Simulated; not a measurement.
# F3Fe: levels of theory

The task, for F3Fe: compare levels of theory; the runs are relaxing the atoms, batch in weak fields and harmonic vibrations.

Method: DFT unrestricted B3LYP, scalar-relativistic (X2C), Gaussian basis x2c-TZVPPall, and further levels as typed in the inputs.

## Step 1: Starting point

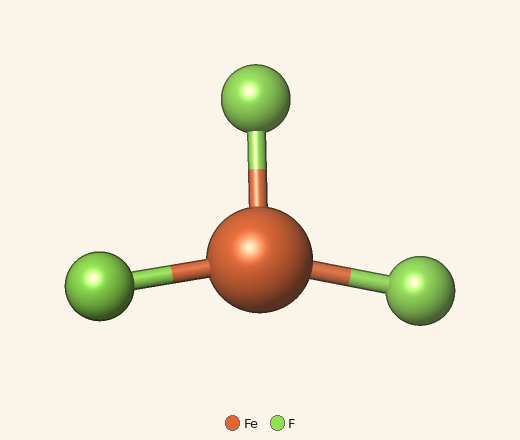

The starting structure, seen from a chosen angle (iron orange, fluorine green).

Structure file:

```xyz
4

Fe    0.0023    0.0103   -0.0084
F    -0.0059    1.7204   -0.0022
F    -1.7099   -0.2820   -0.0205
F     1.7124   -0.3096   -0.0023
```

## Step 2: Relaxing the atoms: F3Fe

The input, input.yaml:

```yaml
relax:
  f_tol: 0.001
  max_steps: 200
crystal:
  periodic: [false, false, false]
  atoms:
    - { symbol: Fe, position_ang: [0.002283, 0.010269, -0.008396] }
    - { symbol: F, position_ang: [-0.005912, 1.720431, -0.002223] }
    - { symbol: F, position_ang: [-1.709917, -0.282032, -0.020532] }
    - { symbol: F, position_ang: [1.712403, -0.309619, -0.002323] }
magnetization:
  spin_polarized: true
  initial_magnetization: 3
basis:
  gaussian: { orbitals: x2c-TZVPPall }
hamiltonian:
  xc: { name: B3LYP }
output:
  orbitals: {}
```

Run with:

```sh
dft run input.yaml --threads 4 --pin off --max-ram 8192MiB --backend cpu --events-out ev --progress --plain --runs-dir out
```

Output, shortened:

```text
Warning: RAYON_NUM_THREADS=4 ignored (pool sized by the plan → 4); use --threads N
[...]
Functional definition: B3LYP
[...]
1005 factors; their error is unknown
[...]
mean field -42795.39559858 eV, -1572.7017804869 hartree, gradient 1.9e-7 eV, S^2 3.787882; 6 other end points of the search recorded, 0 dependent functions left out
[...]
reference -42795.39579639 eV, -1572.7017877562 hartree; 28, 25 occupied and 129, 132 virtual orbitals, 1005 factors
relax step   1: F+E_penalty+E_count = -42795.39559858 eV  Δ(F+E_penalty+E_count) = +0.000e0 eV  max|allowed force component| = 9.267e-1 eV/Å  Δτ_max = 0.0000 Å  (285 SCF iters, accepted)
[...]
relax step   6: F+E_penalty+E_count = -42795.49351451 eV  Δ(F+E_penalty+E_count) = -3.014e-6 eV  max|allowed force component| = 9.210e-3 eV/Å  Δτ_max = 0.0006 Å  (79 SCF iters, accepted)
[...]
relax step   7: F+E_penalty+E_count = -42795.49351684 eV  Δ(F+E_penalty+E_count) = -2.331e-6 eV  max|allowed force component| = 3.367e-4 eV/Å  Δτ_max = 0.0003 Å  (119 SCF iters, accepted)
1005 factors; their error is unknown
[...]
mean field -42795.49351684 eV, -1572.7053789166 hartree, gradient 5.7e-7 eV, S^2 3.819334; 7 other end points of the search recorded, 0 dependent functions left out
[...]
reference -42795.49371523 eV, -1572.7053862072 hartree; 28, 25 occupied and 129, 132 virtual orbitals, 1005 factors
Total energy: -42795.49371523 eV, -1572.7053862072 hartree
Relativity: scalar
Atom 0 at    -0.000978     0.105496    -0.008125 Å, force    -0.000077    -0.000337    -0.000017 eV/Å
Atom 1 at     0.005690     1.802189    -0.010400 Å, force     0.000090     0.000203     0.000004 eV/Å
Atom 2 at    -1.640705    -0.377804    -0.016247 Å, force     0.000108     0.000018     0.000007 eV/Å
Atom 3 at     1.634850    -0.390831     0.001298 Å, force    -0.000121     0.000115     0.000006 eV/Å
Dipole moment:    -0.001006    -0.257839     0.000349 e Å
```

Run time: 75 s. Hardware: 4 threads of Arm Neoverse V1, shared host; peak memory 0.67 GiB.

Relaxation path:

```csv
step,E - E(step 1) (eV),largest force component (eV/Å)
1,0.0000,0.9267
2,-0.0440,0.5384
3,-0.0657,0.3213
4,-0.0975,0.0368
5,-0.0979,0.0109
6,-0.0979,0.0092
7,-0.0979,0.0003
```

Step 1 is the start.

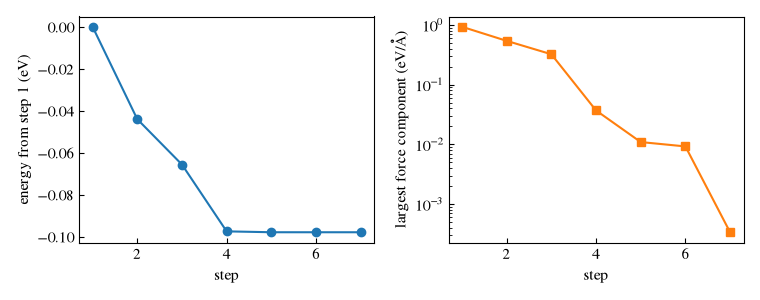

Energy and largest force along the relaxation.

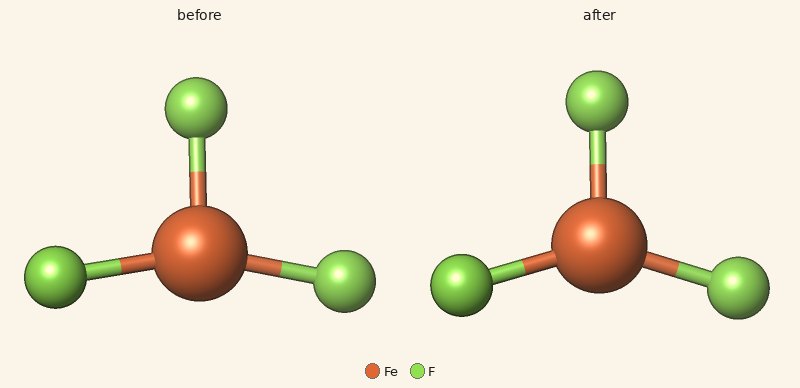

The structure before (left) and after (right) the relaxation, drawn at the same scale.

Before: Bond lengths: Fe1–F2 1.710 Å, Fe1–F3 1.737 Å, Fe1–F4 1.740 Å. Angles: F2–Fe1–F3 99.4°, F2–Fe1–F4 100.9°, F3–Fe1–F4 159.7°.

After: Bond lengths: Fe1–F2 1.697 Å, Fe1–F3 1.709 Å, Fe1–F4 1.709 Å. Angles: F2–Fe1–F3 106.6°, F2–Fe1–F4 106.7°, F3–Fe1–F4 146.7°.

## Step 3: Batch in weak fields

It takes final geometries of earlier steps.

The input, input.yaml:

```yaml
magnetization:
  spin_polarized: true
  initial_magnetization: 3
hamiltonian:
  xc: { name: B3LYP }
batch:
  members: [f0p.yaml, f0m.yaml, f1p.yaml, f1m.yaml, f2p.yaml, f2m.yaml]
output:
  forces: true
# f0m.yaml, one of 6 members:
crystal:
  periodic: [false, false, false]
  atoms:
    - { symbol: Fe, position_ang: [-0.00097811, 0.10549618, -0.00812534] }
    - { symbol: F, position_ang: [0.00569031, 1.80218866, -0.01040046] }
    - { symbol: F, position_ang: [-1.64070492, -0.37780435, -0.01624659] }
    - { symbol: F, position_ang: [1.63484973, -0.39083149, 0.00129839] }
basis:
  gaussian:
    orbitals: x2c-TZVPPall
    point_charges:
      - { charge: 2.500062, position_ang: [59.999714, 0.284762, -0.008369] }
      - { charge: -2.500062, position_ang: [-60.000286, 0.284762, -0.008369] }
```

Output, shortened:

```text
Warning: RAYON_NUM_THREADS=4 ignored (pool sized by the plan → 4); use --threads N
[...]
[... 1 set-up line as earlier in the session ...]
[...]
Member 1: Total energy: -42795.49380786 eV, -1572.7053896114 hartree
Member 1: Relativity: scalar
Member 1: Atom 0 at    -0.000978     0.105496    -0.008125 Å, force    -0.048461    -0.000282    -0.000174 eV/Å
Member 1: Atom 1 at     0.005690     1.802189    -0.010400 Å, force     0.005718     0.000276    -0.000002 eV/Å
Member 1: Atom 2 at    -1.640705    -0.377804    -0.016247 Å, force     0.021483     0.004997     0.000081 eV/Å
Member 1: Atom 3 at     1.634850    -0.390831     0.001298 Å, force     0.021283    -0.004991     0.000095 eV/Å
Member 1: Dipole moment:    -0.008190    -0.257837     0.000332 e Å
Member 2: Total energy: -42795.48860377 eV, -1572.7051983645 hartree
Member 2: Relativity: scalar
[...]
Member 5: Atom 0 at    -0.000978     0.105496    -0.008125 Å, force    -0.000260    -0.000296    -0.019119 eV/Å
Member 5: Atom 1 at     0.005690     1.802189    -0.010400 Å, force     0.000093     0.000178     0.006637 eV/Å
Member 5: Atom 2 at    -1.640705    -0.377804    -0.016247 Å, force     0.000183     0.000036     0.006231 eV/Å
Member 5: Atom 3 at     1.634850    -0.390831     0.001298 Å, force    -0.000016     0.000083     0.006231 eV/Å
Member 5: Dipole moment:    -0.001023    -0.257836    -0.003619 e Å
Member 4: Total energy: -42795.49376268 eV, -1572.7053879511 hartree
Member 4: Relativity: scalar
Member 4: Atom 0 at    -0.000978     0.105496    -0.008125 Å, force     0.000053    -0.000347     0.019085 eV/Å
Member 4: Atom 1 at     0.005690     1.802189    -0.010400 Å, force     0.000104     0.000215    -0.006629 eV/Å
Member 4: Atom 2 at    -1.640705    -0.377804    -0.016247 Å, force     0.000032    -0.000012    -0.006218 eV/Å
Member 4: Atom 3 at     1.634850    -0.390831     0.001298 Å, force    -0.000189     0.000143    -0.006219 eV/Å
Member 4: Dipole moment:    -0.000989    -0.257841     0.004317 e Å
```

Wall time 89 s (4 threads of Arm Neoverse V1, shared host); peak memory 2.1 GiB.

## Step 4: Harmonic vibrations

It takes the final geometry of step 3.

The input, input.yaml:

```yaml
crystal:
  periodic: [false, false, false]
  atoms:
    - { symbol: Fe, position_ang: [-0.00097811, 0.10549618, -0.00812534] }
    - { symbol: F, position_ang: [0.00569031, 1.80218866, -0.01040046] }
    - { symbol: F, position_ang: [-1.64070492, -0.37780435, -0.01624659] }
    - { symbol: F, position_ang: [1.63484973, -0.39083149, 0.00129839] }
magnetization:
  spin_polarized: true
  initial_magnetization: 3
basis:
  gaussian: { orbitals: x2c-TZVPPall }
hamiltonian:
  xc: { name: B3LYP }
phonons: {}
```

Run with:

```sh
dft run input.yaml --threads 4 --pin off --max-ram 8192MiB --backend cpu --events-out ev --progress --plain --runs-dir out
```

Output, shortened:

```text
Warning: RAYON_NUM_THREADS=4 ignored (pool sized by the plan → 4); use --threads N
[...]
[... 1 set-up line as earlier in the session ...]
[...]
1005 factors; their error is unknown
[...]
mean field -42795.49351766 eV, -1572.7053789468 hartree, gradient 3.6e-6 eV, S^2 3.819336; 4 other end points of the search recorded, 0 dependent functions left out
[...]
reference -42795.49371604 eV, -1572.7053862370 hartree; 28, 25 occupied and 129, 132 virtual orbitals, 1005 factors
[...]
1005 factors; their error is unknown
mean field -42795.49335367 eV, -1572.7053729200 hartree, gradient 2.0e-6 eV, S^2 3.819318; 0 other end points of the search recorded, 0 dependent functions left out
[...]
reference -42795.49355204 eV, -1572.7053802102 hartree; 28, 25 occupied and 129, 132 virtual orbitals, 1005 factors
[...]
1005 factors; their error is unknown
[...]
reference -42795.49371046 eV, -1572.7053860319 hartree; 28, 25 occupied and 129, 132 virtual orbitals, 1005 factors
[...]
1005 factors; their error is unknown
mean field -42795.49351169 eV, -1572.7053787271 hartree, gradient 2.7e-6 eV, S^2 3.820065; 0 other end points of the search recorded, 0 dependent functions left out
[...]
reference -42795.49371006 eV, -1572.7053860174 hartree; 28, 25 occupied and 129, 132 virtual orbitals, 1005 factors
Total energy: -42795.49371604 eV, -1572.7053862370 hartree
Relativity: scalar
Atom 0 at    -0.000978     0.105496    -0.008125 Å, force    -0.000103    -0.000323    -0.000000 eV/Å
Atom 1 at     0.005690     1.802189    -0.010400 Å, force     0.000097     0.000201     0.000000 eV/Å
Atom 2 at    -1.640705    -0.377804    -0.016247 Å, force     0.000108     0.000011     0.000001 eV/Å
Atom 3 at     1.634850    -0.390831     0.001298 Å, force    -0.000102     0.000111    -0.000001 eV/Å
Dipole moment:    -0.001006    -0.257839     0.000345 e Å
Vibrations: 166.95 185.20 199.05 654.68 726.57 792.78 cm⁻¹, zero-point energy 0.168942 eV
```

Wall time 45 s (4 threads of Arm Neoverse V1, shared host); peak memory 0.66 GiB.

Harmonic frequencies from the force constants, with rigid motions projected out (i: imaginary):

```csv
mode,cm⁻¹,IR (km/mol)
1,167,2.7
2,185,15.9
3,199,30.4
4,655,0.2
5,726,122.1
6,793,226.7
```

## Step 5: Relaxing the atoms: unrestricted PBE0 (X2C), Gaussian basis x2c-TZVPPall

The input, input.yaml:

```yaml
relax:
  f_tol: 0.001
  max_steps: 200
crystal:
  periodic: [false, false, false]
  atoms:
    - { symbol: Fe, position_ang: [0.002283, 0.010269, -0.008396] }
    - { symbol: F, position_ang: [-0.005912, 1.720431, -0.002223] }
    - { symbol: F, position_ang: [-1.709917, -0.282032, -0.020532] }
    - { symbol: F, position_ang: [1.712403, -0.309619, -0.002323] }
magnetization:
  spin_polarized: true
  initial_magnetization: 3
basis:
  gaussian: { orbitals: x2c-TZVPPall }
hamiltonian:
  xc: pbe0
```

Run with:

```sh
dft run input.yaml --threads 4 --pin off --max-ram 8192MiB --backend cpu --events-out ev --progress --plain --runs-dir out
```

Output, shortened:

```text
Warning: RAYON_NUM_THREADS=4 ignored (pool sized by the plan → 4); use --threads N
[...]
Functional definition: PBE0
[...]
1005 factors; their error is unknown
[...]
mean field -42780.33825181 eV, -1572.1484331992 hartree, gradient 4.4e-6 eV, S^2 3.892346; 6 other end points of the search recorded, 0 dependent functions left out
[...]
reference -42780.33827811 eV, -1572.1484341659 hartree; 28, 25 occupied and 129, 132 virtual orbitals, 1005 factors
relax step   1: F+E_penalty+E_count = -42780.33825181 eV  Δ(F+E_penalty+E_count) = +0.000e0 eV  max|allowed force component| = 1.119e0 eV/Å  Δτ_max = 0.0000 Å  (316 SCF iters, accepted)
[...]
relax step   5: F+E_penalty+E_count = -42780.44986252 eV  Δ(F+E_penalty+E_count) = -4.465e-6 eV  max|allowed force component| = 1.754e-3 eV/Å  Δτ_max = 0.0009 Å  (157 SCF iters, accepted)
[...]
relax step   6: F+E_penalty+E_count = -42780.44986263 eV  Δ(F+E_penalty+E_count) = -1.124e-7 eV  max|allowed force component| = 4.897e-5 eV/Å  Δτ_max = 0.0001 Å  (131 SCF iters, accepted)
1005 factors; their error is unknown
[...]
mean field -42780.44986263 eV, -1572.1525348212 hartree, gradient 9.3e-6 eV, S^2 3.899827; 8 other end points of the search recorded, 0 dependent functions left out
[...]
reference -42780.44988890 eV, -1572.1525357867 hartree; 28, 25 occupied and 129, 132 virtual orbitals, 1005 factors
Total energy: -42780.44988890 eV, -1572.1525357867 hartree
Relativity: scalar
Atom 0 at    -0.001005     0.105397    -0.008898 Å, force     0.000002     0.000049     0.000000 eV/Å
Atom 1 at     0.005776     1.795320    -0.003913 Å, force     0.000000    -0.000020    -0.000000 eV/Å
Atom 2 at    -1.635044    -0.374258    -0.019024 Å, force    -0.000024    -0.000014    -0.000000 eV/Å
Atom 3 at     1.629130    -0.387410    -0.001639 Å, force     0.000022    -0.000015    -0.000000 eV/Å
Dipole moment:    -0.001028    -0.256257    -0.000756 e Å
```

Run time: 88 s. Hardware: 4 threads of Arm Neoverse V1, shared host; peak memory 0.67 GiB.

Relaxation path:

```
step  energy from step 1 (eV)  largest force component (eV/Å)
   1                   0.0000                          1.1191
   2                  -0.0563                          0.6412
   3                  -0.1053                          0.2477
   4                  -0.1116                          0.0081
   5                  -0.1116                          0.0018
   6                  -0.1116                          0.0000
```

Step 1 is the start.

Before: Bond lengths: Fe1–F2 1.710 Å, Fe1–F3 1.737 Å, Fe1–F4 1.740 Å. Angles: F2–Fe1–F3 99.4°, F2–Fe1–F4 100.9°, F3–Fe1–F4 159.7°.

After: Bond lengths: Fe1–F2 1.690 Å, Fe1–F3 1.703 Å, Fe1–F4 1.703 Å. Angles: F2–Fe1–F3 106.6°, F2–Fe1–F4 106.6°, F3–Fe1–F4 146.8°.

## Step 6: Batch in weak fields

It takes final geometries of earlier steps.

The input, input.yaml:

```yaml
magnetization:
  spin_polarized: true
  initial_magnetization: 3
hamiltonian:
  xc: pbe0
batch:
  members: [f0p.yaml, f0m.yaml, f1p.yaml, f1m.yaml, f2p.yaml, f2m.yaml]
output:
  forces: true
# f0m.yaml, one of 6 members:
crystal:
  periodic: [false, false, false]
  atoms:
    - { symbol: Fe, position_ang: [-0.00100539, 0.10539712, -0.00889762] }
    - { symbol: F, position_ang: [0.00577634, 1.79531997, -0.00391315] }
    - { symbol: F, position_ang: [-1.63504444, -0.37425791, -0.01902432] }
    - { symbol: F, position_ang: [1.62913049, -0.38741018, -0.00163891] }
basis:
  gaussian:
    orbitals: x2c-TZVPPall
    point_charges:
      - { charge: 2.500062, position_ang: [59.999714, 0.284762, -0.008368] }
      - { charge: -2.500062, position_ang: [-60.000286, 0.284762, -0.008368] }
```

Output, shortened:

```text
Warning: RAYON_NUM_THREADS=4 ignored (pool sized by the plan → 4); use --threads N
[...]
[... 1 set-up line as earlier in the session ...]
[...]
Member 3: Total energy: -42780.45508507 eV, -1572.1527267423 hartree
Member 3: Relativity: scalar
Member 3: Atom 0 at    -0.001005     0.105397    -0.008898 Å, force     0.000046    -0.037611    -0.000049 eV/Å
Member 3: Atom 1 at     0.005776     1.795320    -0.003913 Å, force     0.000051     0.018436     0.000034 eV/Å
Member 3: Atom 2 at    -1.635044    -0.374258    -0.019024 Å, force     0.005566     0.009544     0.000037 eV/Å
Member 3: Atom 3 at     1.629130    -0.387410    -0.001639 Å, force    -0.005663     0.009630    -0.000022 eV/Å
Member 3: Dipole moment:    -0.001023    -0.261943    -0.000761 e Å
Member 1: Total energy: -42780.44997790 eV, -1572.1525390573 hartree
Member 1: Relativity: scalar
[...]
Member 4: Atom 0 at    -0.001005     0.105397    -0.008898 Å, force     0.000153     0.000094     0.020541 eV/Å
Member 4: Atom 1 at     0.005776     1.795320    -0.003913 Å, force     0.000006    -0.000060    -0.006939 eV/Å
Member 4: Atom 2 at    -1.635044    -0.374258    -0.019024 Å, force    -0.000117    -0.000044    -0.006791 eV/Å
Member 4: Atom 3 at     1.629130    -0.387410    -0.001639 Å, force    -0.000042     0.000010    -0.006790 eV/Å
Member 4: Dipole moment:    -0.001012    -0.256251     0.003052 e Å
Member 5: Total energy: -42780.44994213 eV, -1572.1525377427 hartree
Member 5: Relativity: scalar
Member 5: Atom 0 at    -0.001005     0.105397    -0.008898 Å, force    -0.000163    -0.000005    -0.020539 eV/Å
Member 5: Atom 1 at     0.005776     1.795320    -0.003913 Å, force    -0.000004     0.000007     0.006939 eV/Å
Member 5: Atom 2 at    -1.635044    -0.374258    -0.019024 Å, force     0.000080     0.000026     0.006789 eV/Å
Member 5: Atom 3 at     1.629130    -0.387410    -0.001639 Å, force     0.000087    -0.000028     0.006789 eV/Å
Member 5: Dipole moment:    -0.001044    -0.256262    -0.004564 e Å
```

It took 2.3 min on 4 threads of Arm Neoverse V1, shared host; peak memory 2.1 GiB.

## Step 7: Harmonic vibrations

It takes the final geometry of step 6.

The input, input.yaml:

```yaml
crystal:
  periodic: [false, false, false]
  atoms:
    - { symbol: Fe, position_ang: [-0.00100539, 0.10539712, -0.00889762] }
    - { symbol: F, position_ang: [0.00577634, 1.79531997, -0.00391315] }
    - { symbol: F, position_ang: [-1.63504444, -0.37425791, -0.01902432] }
    - { symbol: F, position_ang: [1.62913049, -0.38741018, -0.00163891] }
magnetization:
  spin_polarized: true
  initial_magnetization: 3
basis:
  gaussian: { orbitals: x2c-TZVPPall }
hamiltonian:
  xc: pbe0
phonons: {}
```

Run with:

```sh
dft run input.yaml --threads 4 --pin off --max-ram 8192MiB --backend cpu --events-out ev --progress --plain --runs-dir out
```

Output, shortened:

```text
Warning: RAYON_NUM_THREADS=4 ignored (pool sized by the plan → 4); use --threads N
[...]
[... 1 set-up line as earlier in the session ...]
[...]
1005 factors; their error is unknown
[...]
mean field -42780.44986265 eV, -1572.1525348220 hartree, gradient 1.5e-6 eV, S^2 3.899826; 8 other end points of the search recorded, 0 dependent functions left out
[...]
reference -42780.44988892 eV, -1572.1525357875 hartree; 28, 25 occupied and 129, 132 virtual orbitals, 1005 factors
[...]
1005 factors; their error is unknown
mean field -42780.44976813 eV, -1572.1525313486 hartree, gradient 3.3e-6 eV, S^2 3.899603; 0 other end points of the search recorded, 0 dependent functions left out
[...]
reference -42780.44979441 eV, -1572.1525323140 hartree; 28, 25 occupied and 129, 132 virtual orbitals, 1005 factors
[...]
1005 factors; their error is unknown
[...]
reference -42780.44988358 eV, -1572.1525355913 hartree; 28, 25 occupied and 129, 132 virtual orbitals, 1005 factors
[...]
1005 factors; their error is unknown
mean field -42780.44985730 eV, -1572.1525346254 hartree, gradient 2.2e-6 eV, S^2 3.898723; 0 other end points of the search recorded, 0 dependent functions left out
[...]
reference -42780.44988357 eV, -1572.1525355909 hartree; 28, 25 occupied and 129, 132 virtual orbitals, 1005 factors
Total energy: -42780.44988892 eV, -1572.1525357875 hartree
Relativity: scalar
Atom 0 at    -0.001005     0.105397    -0.008898 Å, force     0.000000     0.000040     0.000000 eV/Å
Atom 1 at     0.005776     1.795320    -0.003913 Å, force    -0.000000    -0.000016    -0.000000 eV/Å
Atom 2 at    -1.635044    -0.374258    -0.019024 Å, force    -0.000023    -0.000012    -0.000000 eV/Å
Atom 3 at     1.629130    -0.387410    -0.001639 Å, force     0.000023    -0.000012     0.000000 eV/Å
Dipole moment:    -0.001028    -0.256257    -0.000756 e Å
Vibrations: 167.81 177.55 194.43 646.83 729.79 803.09 cm⁻¹, zero-point energy 0.168588 eV
```

It took 32 s on 4 threads of Arm Neoverse V1, shared host; peak memory 0.66 GiB.

Harmonic frequencies from the force constants, with rigid motions projected out (i: imaginary):

```csv
mode,cm⁻¹,IR (km/mol)
1,168,3.4
2,178,20.1
3,194,35.3
4,647,0.4
5,730,116.6
6,803,242.2
```

## Step 8: Relaxing the atoms: unrestricted BHLYP (X2C), Gaussian basis x2c-TZVPPall

The input, input.yaml:

```yaml
relax:
  f_tol: 0.001
  max_steps: 200
crystal:
  periodic: [false, false, false]
  atoms:
    - { symbol: Fe, position_ang: [0.002283, 0.010269, -0.008396] }
    - { symbol: F, position_ang: [-0.005912, 1.720431, -0.002223] }
    - { symbol: F, position_ang: [-1.709917, -0.282032, -0.020532] }
    - { symbol: F, position_ang: [1.712403, -0.309619, -0.002323] }
magnetization:
  spin_polarized: true
  initial_magnetization: 3
basis:
  gaussian: { orbitals: x2c-TZVPPall }
hamiltonian:
  xc: { name: BHLYP }
output:
  orbitals: {}
```

Run with:

```sh
dft run input.yaml --threads 4 --pin off --max-ram 8192MiB --backend cpu --events-out ev --progress --plain --runs-dir out
```

Output, shortened:

```text
Warning: RAYON_NUM_THREADS=4 ignored (pool sized by the plan → 4); use --threads N
[...]
Functional definition: BHLYP
[...]
1117 factors; their error is unknown
[...]
mean field -42789.55609391 eV, -1572.4871826484 hartree, gradient 7.7e-6 eV, S^2 4.079878; 6 other end points of the search recorded, 0 dependent functions left out
[...]
reference -42789.55622840 eV, -1572.4871875908 hartree; 28, 25 occupied and 129, 132 virtual orbitals, 1117 factors
relax step   1: F+E_penalty+E_count = -42789.55609391 eV  Δ(F+E_penalty+E_count) = +0.000e0 eV  max|allowed force component| = 1.117e0 eV/Å  Δτ_max = 0.0000 Å  (311 SCF iters, accepted)
[...]
relax step   6: F+E_penalty+E_count = -42789.69583353 eV  Δ(F+E_penalty+E_count) = -1.077e-4 eV  max|allowed force component| = 2.581e-3 eV/Å  Δτ_max = 0.0049 Å  (155 SCF iters, accepted)
[...]
relax step   7: F+E_penalty+E_count = -42789.69583403 eV  Δ(F+E_penalty+E_count) = -4.988e-7 eV  max|allowed force component| = 1.844e-4 eV/Å  Δτ_max = 0.0003 Å  (74 SCF iters, accepted)
1117 factors; their error is unknown
[...]
mean field -42789.69583403 eV, -1572.4923180029 hartree, gradient 4.4e-6 eV, S^2 4.136550; 7 other end points of the search recorded, 0 dependent functions left out
[...]
reference -42789.69596828 eV, -1572.4923229365 hartree; 28, 25 occupied and 129, 132 virtual orbitals, 1117 factors
Total energy: -42789.69596828 eV, -1572.4923229365 hartree
Relativity: scalar
Atom 0 at    -0.000899     0.130941    -0.009011 Å, force     0.000005    -0.000035     0.000010 eV/Å
Atom 1 at     0.005772     1.826478    -0.001949 Å, force    -0.000057     0.000088    -0.000002 eV/Å
Atom 2 at    -1.622854    -0.402829    -0.019962 Å, force    -0.000132     0.000013    -0.000005 eV/Å
Atom 3 at     1.616838    -0.415541    -0.002552 Å, force     0.000184    -0.000066    -0.000004 eV/Å
Dipole moment:    -0.000977    -0.245880    -0.001027 e Å
```

It took 98 s on 4 threads of Arm Neoverse V1, shared host; peak memory 0.68 GiB.

The steps of the relaxation:

```csv
step,E - E(step 1) (eV),largest force component (eV/Å)
1,0.0000,1.1173
2,-0.0737,0.6052
3,-0.0693,0.7490
4,-0.1370,0.2359
5,-0.1396,0.0330
6,-0.1397,0.0026
7,-0.1397,0.0002
```

Step 1 is the start. Step 3 was tried and not accepted.

Before: Bond lengths: Fe1–F2 1.710 Å, Fe1–F3 1.737 Å, Fe1–F4 1.740 Å. Angles: F2–Fe1–F3 99.4°, F2–Fe1–F4 100.9°, F3–Fe1–F4 159.7°.

After: Bond lengths: Fe1–F2 1.696 Å, Fe1–F3 1.708 Å, Fe1–F4 1.708 Å. Angles: F2–Fe1–F3 108.4°, F2–Fe1–F4 108.4°, F3–Fe1–F4 143.1°.

(Part 1 of 2 ends here.)
